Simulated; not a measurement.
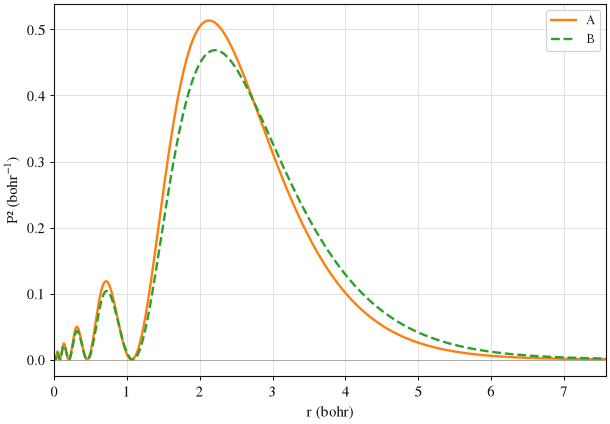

Two nuclei with the same 80 electrons, [Xe] 4f14 5d10 6s2, were computed: Hg; Z = 80.5 with 80 electrons. The calculation used the in-house radial solver at this level: Dirac Kohn-Sham, BLYP, spin-unpolarised, spherical densities, point nucleus.

The plot shows P² of the 6s orbital in both runs (large components where relativistic).

> Assign A and B.

A is Z = 80.5 with 80 electrons (⟨r⟩ = 2.54 bohr, eigenvalue −11.3 eV); B is Hg (⟨r⟩ = 2.71 bohr, eigenvalue −6.80 eV). The larger nuclear charge pulls the orbital in.

Run times: two timed runs behind this took 0.25 s of wall time each, on one thread (processor not recorded).
